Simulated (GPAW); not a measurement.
# Magnetic state of 1 ML Co on Au(111), fcc site, 3 substrate layers from several starts

Wanted: the moments of 1 ML Co on Au(111), fcc site, 3 substrate layers and the energy of each order that was tried.

Method: PBE; plane waves with GPAW's PAW setups, scalar-relativistic, in GPAW 26.7.0.

### 1. The starting structure

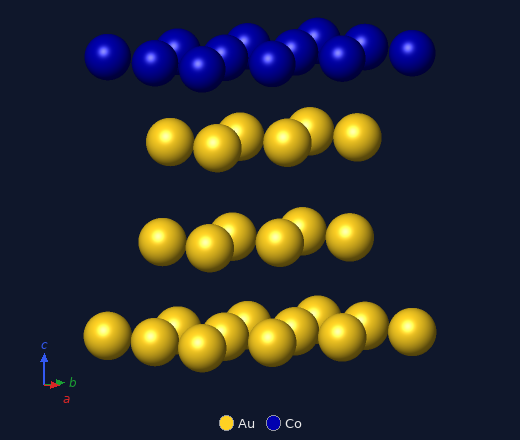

Start, viewed from the side, with the c axis up; gold yellow, cobalt blue. 2×3×1 cells are drawn. Some periodic images of atoms are drawn too.

The cell holds 4 atoms: 3 Au and 1 Co. Its edges and angles: a = 2.878 Å, b = 2.878 Å, c = 20.814 Å, α = 90.0°, β = 90.0°, γ = 120.0°. pseudomorphic film on the substrate's lattice, hard-sphere layer spacings, unrelaxed, 14 A of vacuum. Vacuum lies along c.

### 2. Start 1: ferro +

Parallel moments need no larger cell; this start tests for a ferromagnetic state only.

order1.py

```python
import json
import numpy as np
from ase import Atoms
from ase.parallel import paropen, parprint
from gpaw import GPAW

atoms = Atoms(['Au', 'Au', 'Au', 'Co'],
    cell=[[2.877925, 0.0, 0.0],
         [-1.438962, 2.492356, 0.0],
         [0.0, 0.0, 20.813798]],
    scaled_positions=[[0.0, 0.0, 0.336315],
         [0.666667, 0.333333, 0.449212],
         [0.333333, 0.666667, 0.562109],
         [0.0, 0.0, 0.663685]],
    pbc=True,
    magmoms=[0.0, 0.0, 0.0, 2.0])
atoms.calc = GPAW(mode={'name': 'pw', 'ecut': 500},
    xc='PBE',
    kpts={'size': (14, 14, 1), 'gamma': True},
    occupations={'name': 'fermi-dirac', 'width': 0.05},
    convergence={'density': 1e-05, 'energy': 1e-05},
    maxiter=250,
    symmetry={'tolerance': 1e-4},
    txt='order1.txt')
e = atoms.get_potential_energy(force_consistent=True)
res = {'free_energy': e, 'energy_sigma0': atoms.get_potential_energy(), 'fermi_energy': atoms.calc.get_fermi_level()}
res['moments'] = atoms.get_magnetic_moments().tolist()
res['total'] = atoms.get_magnetic_moment()
parprint('site moments (muB):', np.round(res['moments'], 3))
parprint(f"total moment: {res['total']:.3f} muB")
parprint(f'free energy: {e:.6f} eV')
atoms.calc.write('order1.gpw')
with paropen('results.json', 'w') as f:
    json.dump(res, f)
```

Started as:

```
OMP_NUM_THREADS=1 mpirun -n 4 gpaw python order1.py > order1.log
```

Numbers of over 12 decimals in the logs are rounded to 6 here.

Output:

```text
site moments (muB): [0.011 0.011 0.031 1.986]
total moment: 2.011 muB
free energy: -15.657212 eV

--- order1.txt ---
Input parameters:
  mode=PW(ecut=500),
  convergence={'density': 1e-05, 'energy': 1e-05},
  kpts=MonkhorstPack(size=(14, 14, 1), gamma=True),
  maxiter=250,
  occupations=Occupations(name='fermi-dirac', width=0.05),
  symmetry=Symmetry(tolerance=0.0001),
  xc=XC(name='PBE')

Diagonalizing LCAO Hamiltonian
Converting LCAO to pw mode

       Co

        Au

           Au

       Au

Atoms  # Å, Bohr magnetons
|   | symbol |         x |        y |         z |    initial magnetic moments |
|---|--------|-----------|----------|-----------|-----------------------------|
| 0 |     Au |  0.000000 | 0.000000 |  6.999992 | ( 0.0000,  0.0000,  0.0000) |
| 1 |     Au |  1.438964 | 0.830785 |  9.349808 | ( 0.0000,  0.0000,  0.0000) |
| 2 |     Au | -0.000001 | 1.661571 | 11.699623 | ( 0.0000,  0.0000,  0.0000) |
| 3 |     Co |  0.000000 | 0.000000 | 13.813806 | ( 0.0000,  0.0000,  2.0000) |

Unit cell  # Å
| periodic |         x |        y |         z |   lengths |     angles |
|----------|-----------|----------|-----------|-----------|------------|
|      yes |  2.877925 | 0.000000 |  0.000000 |  2.877925 |  90.000000 |
|      yes | -1.438962 | 2.492356 |  0.000000 |  2.877925 |  90.000000 |
|      yes |  0.000000 | 0.000000 | 20.813798 | 20.813798 | 119.999993 |

Number of symmetries: 6

BZ-sampling:
  Number of BZ points: 196
  Number of IBZ points: 24

  Monkhorst-Pack size: [14, 14, 1]
  Monkhorst-Pack shift: [0.035714, 0.035714, 0.0]

K-points  # in reciprocal-cell coordinates
|     |                                coordinates |     weight |
|-----|--------------------------------------------|------------|
|   0 | (  0.00000000,   0.00000000,   0.00000000) | 0.00510204 |
|   1 | (  0.07142857,   0.00000000,   0.00000000) | 0.03061224 |
|   2 | (  0.14285714,  -0.07142857,   0.00000000) | 0.03061224 |
|   3 | (  0.14285714,   0.00000000,   0.00000000) | 0.03061224 |
|   4 | (  0.21428571,  -0.07142857,   0.00000000) | 0.06122449 |
|   5 | (  0.21428571,   0.00000000,   0.00000000) | 0.03061224 |
|   6 | (  0.28571429,  -0.14285714,   0.00000000) | 0.03061224 |
|   7 | (  0.28571429,  -0.07142857,   0.00000000) | 0.06122449 |
|   8 | (  0.28571429,   0.00000000,   0.00000000) | 0.03061224 |
|   9 | (  0.35714286,  -0.14285714,   0.00000000) | 0.06122449 |
| ... |                                            |            |
|  23 | (  0.50000000,   0.50000000,   0.00000000) | 0.01530612 |

Plane wave coefficients: 3816
Cutoff: 500.0 eV

Spin-components: 2 (collinear spins)
Bands:           31
Projectors:      24
Spin-degeneracy: 1
Datatype:        complex128

Parallelization:
  kpt:    4
  domain: 1
  band:   1

Density:
  Valence electrons: 42.0
  Components: 2
  Grid points: [ 15  15 108]
  Charge: 0.0  # |e|

Potential:
  Grid points: [ 15  15 108]

species:
  Au:
    name:    Gold
    Z:       79.0
    valence: 11
    core:    68
    charge:  0.0  # [|e|]
    compensation charges:
      type: gauss
      rc: 0.42  # [Å]
      lmax: 2
    cutoffs:
      filter: 2.33  # [Å]
      core: 2.81  # [Å]
    projectors
    | kind |    occ | energy [eV] | rcut [Å] |
    |------|--------|-------------|----------|
    |   6s |  1.000 |      -5.728 |    1.323 |
    |   6p |  0.000 |      -0.775 |    1.323 |
    |   5d | 10.000 |      -6.891 |    1.323 |
    |    s |        |      21.484 |    1.323 |
    |    p |        |      26.436 |    1.323 |
    |    d |        |      20.321 |    1.323 |

    Using partial waves for Au as LCAO basis

  Co:
    name:    Cobalt
    Z:       27.0
    valence: 9
    core:    18
    charge:  0.0  # [|e|]
    compensation charges:
      type: gauss
      rc: 0.32  # [Å]
      lmax: 2
    cutoffs:
      filter: 1.87  # [Å]
      core: 2.55  # [Å]
    projectors
    | kind |    occ | energy [eV] | rcut [Å] |
    |------|--------|-------------|----------|
    |   4s |  2.000 |      -5.469 |    1.005 |
    |   4p |  0.000 |      -1.277 |    1.058 |
    |   3d |  7.000 |      -8.205 |    1.005 |
    |    s |        |      21.742 |    1.005 |
    |    p |        |      25.934 |    1.058 |
    |    d |        |      19.007 |    1.005 |

    Using partial waves for Co as LCAO basis

Reference energy: -1587697.523234  # eV

eigensolver:
  PPCG
  Converge bands: occupied
  niter=2

density mixing:
  MSR1-Mixer
  Pratt-step length: 0.05
  Maximum mixing coefficient: 0.75
  Old densities: 10
  SVD Regularization: 0.005
  Good broyden scale: 1.0
  Trust region scale: 1.0
  Backstep threshold: 4.0
  History deletion threshold: 6.0
  Fourier metric: weight=20.0, sigma=0.015

occupation numbers:
  Fermi-Dirac:
    width: 0.0500  # eV

poisson solver:
  ecut: 4000.0  # eV

xc functional:
  name: PBE with 2 nearest neighbor stencil

convergence criteria:
- Maximum integral of absolute [dens]ity change: 1e-05 electrons / valence electron
- Maximum [total energy] change in last 3 cyles: 1e-05 eV / valence electron
- Maximum integral of absolute [eigenst]ate change: 4e-08 eV^2 / valence electron
maximum number of iterations: 250

SCF iterations
|iter     |      energy | eigst |  dens |  magmom |
|---------|-------------|-------|-------|---------|
|iter:   1|       0s |  -23.389565 | -0.08 |       |  +2.0012|
|iter:   2|       2s |  -25.390455 | -0.66 | -0.68 |  +1.9067|
|iter:   3|       4s |  -16.684108 | -1.08 | -0.67 |  +1.9538|
|iter:   4|       6s |  -16.150395 | -1.58 | -1.03 |  +1.9243|
|iter:   5|       7s |  -15.946408 | -2.54 | -1.18 |  +1.9222|
|iter:   6|       9s |  -15.738643 | -2.16 | -1.27 |  +1.9265|
|iter:   7|      11s |  -15.681763 | -2.58 | -1.43 |  +1.9412|
|iter:   8|      13s |  -15.641563 | -2.58 | -1.57 |  +1.9698|
|iter:   9|      15s |  -15.639112 | -3.50 | -1.91 |  +1.9867|
|iter:  10|      16s |  -15.642411 | -3.20 | -2.07 |  +2.0061|
|iter:  11|      18s |  -15.641709 | -3.86 | -2.36 |  +2.0232|
|iter:  12|      20s |  -15.642143 | -4.53 | -2.73 |  +2.0228|
|iter:  13|      22s |  -15.642058 | -4.86 | -2.89 |  +2.0223|
|iter:  14|      24s |  -15.642394c| -5.15 | -3.12 |  +2.0206|
|iter:  15|      25s |  -15.642630 | -5.14 | -3.26 |  +2.0169|
|iter:  16|      27s |  -15.642690c| -5.26 | -3.39 |  +2.0148|
|iter:  17|      29s |  -15.642891c| -5.30 | -3.20 |  +2.0114|
|iter:  18|      31s |  -15.642975c| -5.52 | -3.74 |  +2.0097|
|iter:  19|      33s |  -15.642970c| -6.84 | -4.08 |  +2.0099|
|iter:  20|      35s |  -15.642978c| -7.13 | -4.22 |  +2.0107|
|iter:  21|      36s |  -15.642996c| -7.34 | -4.62 |  +2.0107|
|iter:  22|      38s |  -15.642979c| -7.79c| -4.30 |  +2.0108|
|iter:  23|      39s |  -15.642981c| -8.06c| -5.03c|  +2.0108|

Converged in 23 steps
Energy contributions relative to reference atoms: (reference = -1587697.523234)

Energy contributions:
  Kinetic:         -11.817096
  Coulomb:           8.799667
  Zero:              0.503004
  External:          0.000000
  Xc:              -13.114326
  Entropy:          -0.028461
  Spinorbit:         0.000000
  ----------------------------
  Free energy:     -15.657212
  Extrapolated:    -15.642981

dipole moment: (-8.774813, -15.175937, 0.020816)  # |e|*Ang

Total magnetic moment: (0.000000, 0.000000, 2.010774)

Local magnetic moments
|        x |        y |        z |
|----------|----------|----------|
| 0.000000 | 0.000000 | 0.010895 |  # Au   0
| 0.000000 | 0.000000 | 0.010660 |  # Au   1
| 0.000000 | 0.000000 | 0.030934 |  # Au   2
| 0.000000 | 0.000000 | 1.985779 |  # Co   3

Fermi level: 1.312
Eigenvalues  # (at kpt = [0.000, 0.000, 0.000])
| band index |      eig [eV] | occ [0-1] |      eig [eV] | occ [0-1] |
|------------|---------------|-----------|---------------|-----------|
|          0 |        -8.042 |     1.000 |        -8.033 |     1.000 |
|        ... |               |           |               |           |
|         15 |        -1.567 |     1.000 |        -1.498 |     1.000 |
|         16 |        -1.202 |     1.000 |        -0.789 |     1.000 |
|         17 |        -0.873 |     1.000 |        -0.789 |     1.000 |
|         18 |        -0.873 |     1.000 |        -0.143 |     1.000 |
|         19 |        -0.748 |     1.000 |         0.816 |     1.000 |
|         20 |        -0.748 |     1.000 |         1.020 |     0.997 |
|         21 |        -0.352 |     1.000 |         1.020 |     0.997 |
|         22 |        -0.352 |     1.000 |         1.675 |     0.001 |
|         23 |         0.348 |     1.000 |         1.762 |     0.000 |
|         24 |         1.643 |     0.001 |         1.762 |     0.000 |
|         25 |         5.921 |     0.000 |         5.928 |     0.000 |
|         26 |         6.049 |     0.000 |         6.069 |     0.000 |
|         27 |         7.640 |     0.000 |         7.655 |     0.000 |
|         28 |         7.862 |     0.000 |         7.902 |     0.000 |
|         29 |        10.279 |     0.000 |        10.286 |     0.000 |
|         30 |        10.938 |     0.000 |        10.980 |     0.000 |

No gap
No difference between direct/indirect transitions
```

Wall time 44 s (4 MPI ranks of Arm Neoverse V2, shared host); peak memory 0.94 GiB; 2.9 min of CPU time.

Spin moment in the augmentation sphere by atom:

| atom | spin moment in the augmentation sphere (μB) |
| --- | --- |
| Au1 | 0.01 |
| Au2 | 0.01 |
| Au3 | 0.03 |
| Co4 | 1.99 |

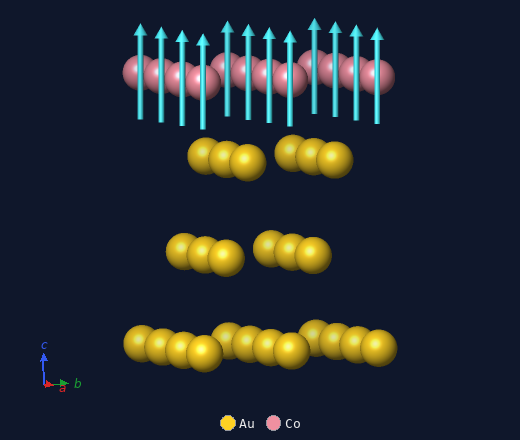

Spin moment in the augmentation sphere as arrows, the longest 1.99 μB. Up and down stand for the sign. Arrows give size and sign along the axis of quantisation, drawn up and down the page. 3×2×1 cells are drawn. Some periodic images of atoms are drawn too.

This step gave:

* magnetization: 2.011 μB
* final state: ferromagnetic

After 23 cycles the largest moment stands at 1.99 μB.

(Part 1 of 2 ends here.)

[Logs and program files are shortened in this print: banners, set-up blocks, solver, clock and traceback lines can be left out without a mark of their own.]

[Logs are printed without paths, hosts, clocks, repeated set-up lines and the standing remarks that a program may print on its own settings, such as how far it seeks lower states.]

[Hosts, paths, dates, database ids (printed as entryN), source tags and the programs' standing remarks are cut or masked in the printed files.]

[Where a cell is said to come from a database of computed structures, the database is the Materials Project.]
